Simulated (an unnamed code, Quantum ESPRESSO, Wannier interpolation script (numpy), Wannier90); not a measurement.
# Do two codes agree on the Hall response of free-standing square Ti monolayer, spacing 2.904 A?, part 2 of 2

Aim: run one cell of free-standing square Ti monolayer, spacing 2.904 A through two programs and see how far the Hall conductivities agree.

unnamed code, and Quantum ESPRESSO with Wannier90; PBEsol, plane waves, spinors with spin–orbit coupling; Wannier interpolation.

So far. Step 4 (Sums over the zone): On the meshes from coarse to fine the spin Hall component z:xy at 100 K reads -0.024, -0.024 and -0.024 (hbar/e) e²/h. The value is small. Step 5 (Self-consistent run, Quantum ESPRESSO): The run ends ferromagnetic, in the typed pattern.

## Step 8: Wannier90

Level of this step: PBEsol plane-wave DFT on spinors with spin-orbit coupling, PseudoDojo norm-conserving fully relativistic potentials; Wannier functions (Wannier90).

The subspace is chosen for smoothness across the zone with the frozen states kept; with no localisation steps the functions are the projections of the trial orbitals on that subspace.

w.win reads:

```
num_wann = 18
num_bands = 81
exclude_bands = 1-8
dis_win_max = 24.44
dis_froz_max = 1.7
dis_num_iter = 100
dis_conv_tol = 1e-7
dis_mix_ratio = 0.8
num_iter = 0
conv_tol = 1e-6
conv_window = 4
num_print_cycles = 50
guiding_centres = true
spinors = true
spn_formatted = true
write_u_matrices = true
begin projections
f=0.000000,0.000000,0.500000:s;p;d
end projections
begin unit_cell_cart
ang
 2.90400000 0.00000000 0.00000000
 0.00000000 2.90400000 0.00000000
 0.00000000 0.00000000 14.00000000
end unit_cell_cart
begin atoms_frac
Ti 0.00000000 0.00000000 0.50000000
end atoms_frac
mp_grid = 5 5 1
begin kpoints
 0.0000000000 0.0000000000 0.0000000000
 0.0000000000 0.2000000000 0.0000000000
 0.0000000000 0.4000000000 0.0000000000
 ... (the rest of the uniform mesh)
end kpoints
```

Run with:

```sh
> OMP_NUM_THREADS=1 mpirun -n 2 wannier90.x w > wannier90.out
```

The program printed:

```text
[excerpt: banners, tables of k-points and intermediate centres left out]
                                    SYSTEM
                                    ------
                              Lattice Vectors (Ang)
                    a_1     2.904000   0.000000   0.000000
                    a_2     0.000000   2.904000   0.000000
                    a_3     0.000000   0.000000  14.000000
                   Unit Cell Volume:     118.06502  (Ang^3)
                        Reciprocal-Space Vectors (Ang^-1)
                    b_1     2.163631   0.000000   0.000000
[...]
 All done: wannier90 exiting
```

Read from the output:

- gauge-invariant spread: 20.18 Å²
- diagonal spread: 3.30e-5 Å²
- off-diagonal spread: 12.56 Å²
- total spread: 32.74 Å²

Interpolated by postw90 (geninterp) along a path through the zone, the model misses the run's bands near the Fermi energy by 31 meV r.m.s. (189 meV at most).

## Step 9: Sums over the zone

The same sums are made on Wannier90's model.

A script takes Wannier90's subspace and gauge as they are, with no iterations of its own, and reads the exact spin matrices. Pairs of states closer than 0.02 eV are damped in the spin and orbital sums (the key broadening serves the optics alone). Meshes are rounded to multiples of the Wannier mesh, and the results are averaged over the point group, which imposes its zeros and equalities. The key l_leaves_out drops the listed p shells from the orbital operator. The cell holds 14.0 Å along the normal, vacuum included. Logs give S/cm of that cell; tables and results give the sheet's conductance, and components with a current or field along the normal have no meaning. The axis is that of the majority spin, which the programs print as a positive magnetization.

berry.in reads:

```
seed = w
model = wannier90
reduce_mesh = true
fermi_energy = -1.29577
temperature = 100
threads = 2
electrons = 4
moments = 0.000 0.000 1.538
meshes = 55 55 1  120 120 1  180 180 1
outer_window = -5.72 24.44
frozen_window = -5.72 1.7
l_leaves_out = 2  # p shells of the metals
broadening = 0.1
plane = -0.5 -0.5 -0.0  1 0 0  0 1 0
plane_points = 61
node_window = 0.2
node_mesh = 14
```

Run with:

```sh
> python berry.py berry.in
```

The program printed:

```text
Wannier interpolation of Berry-phase quantities

 bands 81, functions 18, k-points 25 (5 5 1), neighbours 6
 states in the outer window: 73 to 79; frozen: 10 to 13
 subspace: Omega_I = 20.1777 A^2 [...]; least singular value of the projections 1.55e-01; [...]; share on the trial orbitals 0.9702
 total spread 32.7390 A^2
   n      centre (A)                     spread (A^2)
   1    0.0000    0.0000    7.0000     2.5339
   2    0.0000    0.0000    7.0000     2.5360
   3    0.0000    0.0000    7.0000     3.6265
   4    0.0000    0.0000    7.0000     2.9736
   5    0.0000    0.0000    7.0000     2.7598
   6    0.0000    0.0000    7.0000     2.8993
[...]
sums are averaged over 16 operations of the point group (8 with time reversal)
 Fermi level of the model for 4 electrons at 100 K: -1.3447 eV (-49 meV from the typed one)
 model ready after 1 s

 anomalous Hall conductivity at the Fermi level (S/cm)
   mesh            T = 0: yz          zx          xy    |  T: yz          zx          xy       seconds   points summed
   55   55    1          0.0         0.0         8.5  |         0.0         0.0         8.5       1.2      3025
  120  120    1          0.0         0.0         8.5  |         0.0         0.0         8.5       0.9      2275
  180  180    1          0.0         0.0         8.5  |         0.0         0.0         8.5       1.8      4750
 mesh 55 55 1: spin Hall z:xy x:yz y:zx      -6.9      -0.5      -1.8; orbital     839.3    -133.1     132.3; Nernst   0.000   0.000   0.005
 mesh 120 120 1: spin Hall z:xy x:yz y:zx      -6.9      -0.5      -1.8; orbital     839.9    -133.1     132.4; Nernst   0.000   0.000   0.004
 mesh 180 180 1: spin Hall z:xy x:yz y:zx      -6.9      -0.5      -1.8; orbital     839.5    -133.1     132.3; Nernst   0.000   0.000   0.004
 largest part removed by the averaging on the shifted mesh 55 55 1 (noise of model and mesh): ahc 0, shc 0, ohc 1

 at the Fermi level, T = 100 K: states below 4.000, density of states 1.774 /eV a cell
 anomalous Nernst conductivity yz zx xy (A/(m K)):     0.000     0.000     0.004
 plasma energies xx yy zz (eV):    2.886    2.886    0.000
 spin moment of the model (muB):    0.000    0.000    2.217
 orbital moment about the atoms (muB):   0.0000   0.0000  -0.0260
 spin Hall conductivity ((hbar/e) S/cm); rows current, columns field
   x         0.0        0.0        0.0
             0.0        0.0       -0.5
             0.0        1.8        0.0
   y         0.0        0.0        0.5
             0.0        0.0        0.0
            -1.8        0.0        0.0
   z         0.0       -6.9        0.0
             6.9        0.0        0.0
             0.0        0.0        0.0
 orbital (atom-centred) Hall conductivity ((hbar/e) S/cm); rows current, columns field
   x         0.0        0.0        0.0
             0.0        0.0     -133.1
             0.0     -132.3        0.0
   y         0.0        0.0      133.1
             0.0        0.0        0.0
           132.3        0.0        0.0
   z         0.0      839.5        0.0
          -839.5        0.0        0.0
             0.0        0.0        0.0
[...]
curvature map on 61 x 61 points: largest |Omega| x y z (A^2)        0.0        0.0        0.3

 touching points of neighbouring bands within 0.2 eV: 11 found (0 s; the search isn't exhaustive)
    k (fractional)              lower band  E-EF (eV)  Chern number
   0.4430   0.0817   0.0000        3       0.022 line or unresolved
   0.0817   0.4430   0.0000        3       0.022 line or unresolved
   0.2170  -0.4030   0.0000        3      -0.142 line or unresolved
  -0.4030   0.2170   0.0000        3      -0.142 line or unresolved
  -0.2799  -0.2775   0.0000        4       0.137 line or unresolved
  -0.2645   0.2988   0.0000        4       0.145 line or unresolved
   0.2988  -0.2645   0.0000        4       0.145 line or unresolved
   0.2352   0.4446   0.0000        3      -0.086 line or unresolved
   0.4446   0.2352   0.0000        3      -0.086 line or unresolved
  -0.0841   0.4342   0.0000        3      -0.020 line or unresolved
   0.4342  -0.0841   0.0000        3      -0.020 line or unresolved

 done after 6 s
```

Wall time 6.7 s (2 threads); peak memory 0.13 GiB.

Counting electrons on the dense mesh moves the Fermi energy by -49 meV from the typed one; the mesh and smearing of the self-consistent run and the miss of the model all enter. All sums of the script use the moved value.

The model follows the run's bands within 1.5 eV of the Fermi energy to 31 meV r.m.s. and 189 meV at worst, inside the 50 and 400 meV that were set as limits.

On the meshes from coarse to fine the Hall conductance at 100 K reads 0.031, 0.031 and 0.031 e²/h. The value is small.

On the meshes from coarse to fine the spin Hall component z:xy at 100 K reads -0.025, -0.025 and -0.025 (hbar/e) e²/h. The value is small.

## Step 10: The two chains compared

Potentials: norm-conserving in the unnamed code, norm-conserving in Quantum ESPRESSO (the same PseudoDojo files). Cutoffs 910 and 966 eV, self-consistent meshes 7×7×1 and 7×7×1, smearing 0.05 and 0.05 eV.

| quantity | unnamed code | Quantum ESPRESSO |
| --- | --- | --- |
| Hall conductivity, xy (e²/h) | 0.031 | 0.031 |
| Nernst conductivity, xy (nA/K) | 0.006 | 0.006 |
| spin Hall conductivity ((hbar/e) e²/h) | -0.024 | -0.025 |
| miss along the path near the Fermi energy, r.m.s. (eV) | 0.02720 | 0.0309 |

The runs together. Anomalous Hall conductivity against shift of the Fermi energy, zero at the neutral filling:

| shift of the Fermi energy (eV) | unnamed code (e²/h) | Quantum ESPRESSO (e²/h) |
| --- | --- | --- |
| -1.4 | 0.00400 | 0.00400 |
| -1.2 | 0.00900 | 0.01000 |
| -1.0 | -0.084 | -0.044 |
| -0.8 | 0.033 | 0.035 |
| -0.6 | 0.632 | 2.82 |
| -0.4 | 0.183 | 0.171 |
| -0.2 | 0.051 | 0.051 |
| 0.0 | 0.0310 | 0.0310 |
| 0.2 | 0.029 | 0.03 |
| 0.4 | -0.214 | -0.272 |
| 0.6 | -0.562 | -0.685 |
| 0.8 | 0.27 | 0.232 |
| 1.0 | -0.261 | -0.277 |
| 1.2 | -0.829 | -0.888 |
| 1.4 | -0.172 | -0.200 |

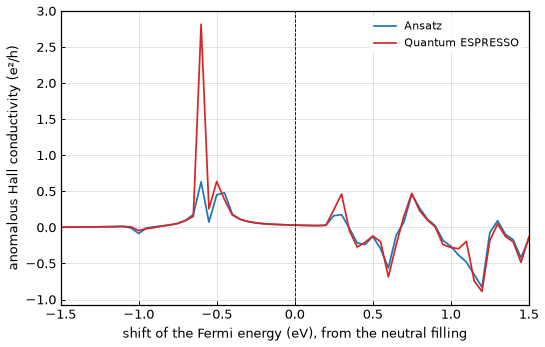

Anomalous Hall conductivity against shift of the Fermi energy.

## Step 11: Summary of results

```json
{
 "Hall conductivity, xy, the unnamed code": "0.031 e²/h",
 "Hall conductivity, xy, Quantum ESPRESSO": "0.031 e²/h",
 "spin Hall conductivity, the unnamed code": "-0.024 (hbar/e) e²/h",
 "spin Hall conductivity, Quantum ESPRESSO": "-0.025 (hbar/e) e²/h"
}
```

**Reading.** At the Fermi energy the Hall values are small in both programs, 0.031 and 0.031. At the Fermi energy the spin Hall values are small in both programs, -0.024 and -0.025. A shift of the Fermi energy by ±0.1 eV moves the largest component of the unnamed-code model between 0.026 and 0.039 e²/h. Over the scan the two curves (xy) lie furthest apart at a shift of -0.60 eV (0.632 against 2.82), which is 78 % of the larger curve's peak; it is a single point of the scan and may be an artefact of the mesh. Both models are summed by one script on like meshes, so this tests the states and the Wannier functions, not the sum. The spin operators differ too: projected for the unnamed code, exact for Quantum ESPRESSO. The self-consistent runs give net moments of 2.22 and 2.22 μB a cell. In the results only the spin Hall component with the spin along the moments is given; where spin–orbit splittings are small, it also hangs on the damping of close pairs (0.02 eV here). Only the intrinsic part is computed; wherever there are carriers, scattering adds side-jump and skew parts of either sign. The typed magnetic state was kept; it was not shown to be the lowest, and a real sample may order otherwise. The atoms were not relaxed.

[Logs and program files are shortened in this print: banners, set-up blocks, solver, clock and traceback lines can be left out without a mark of their own.]

[Logs are printed without paths, hosts, clocks, repeated set-up lines and the standing remarks that a program may print on its own settings, such as how far it seeks lower states.]

[Hosts, paths, dates, database ids (printed as entryN), source tags and the programs' standing remarks are cut or masked in the printed files.]

[Where a cell is said to come from a database of computed structures, the database is the Materials Project.]

[Lattice constants of own cells that a recipe calls measured were typed without a cited source.]

[This study's Quantum ESPRESSO runs used version 7.5.]
